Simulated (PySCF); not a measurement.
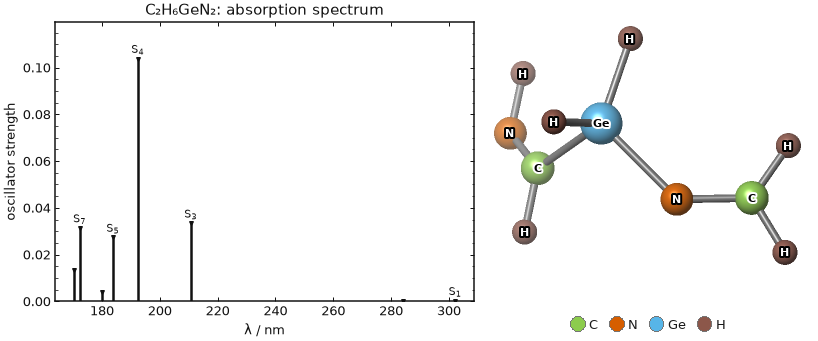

Computed absorption of C₂H₆GeN₂, singlet. Vertical TDDFT excitations, ωB97X-D/def2-SVPD with PySCF 2.14.0, at a GFN2-xTB geometry (no frequency check), gas phase. The lowest 8 singlet states are shown.

Q: Where is the lowest singlet, and is it bright?

A: S1 lies at 4.10 eV (302 nm) with f = 0.000, mixed, the largest part being HOMO → LUMO (37 %); it is dark or nearly so.

Q: Which of the computed transitions is the brightest, and what character does the calculation give it?

A: S4 at 6.45 eV (192 nm), f = 0.104, mixed, the largest part being HOMO−1 → LUMO+1 (34 %).

Q: List the transitions behind the spectrum.

A:
```
state  E (eV)  λ (nm)      f          main character
   S1    4.10     302  0.000      HOMO → LUMO (37 %)
   S2    4.36     284  0.000    HOMO−1 → LUMO (35 %)
   S3    5.88     211  0.033    HOMO → LUMO+1 (31 %)
   S4    6.45     192  0.104  HOMO−1 → LUMO+1 (34 %)
   S5    6.75     184  0.027    HOMO → LUMO+3 (44 %)
   S6    6.88     180  0.004  HOMO−1 → LUMO+3 (33 %)
   S7    7.20     172  0.031    HOMO → LUMO+2 (32 %)
   S8    7.28     170  0.013  HOMO−1 → LUMO+2 (49 %)
```

Caveats: the tight-binding geometry is rougher than a DFT one and adds to the error; one conformer of a flexible molecule; core orbitals are frozen in the response.

Timing: the TDDFT wB97X-D/def2-SVPD run behind this (11 atoms in its input) took 38 s of wall time on one thread of Intel Xeon at 2.7 GHz, with a peak memory of 0.67 GiB. The host was shared with other jobs, which can slow a run.
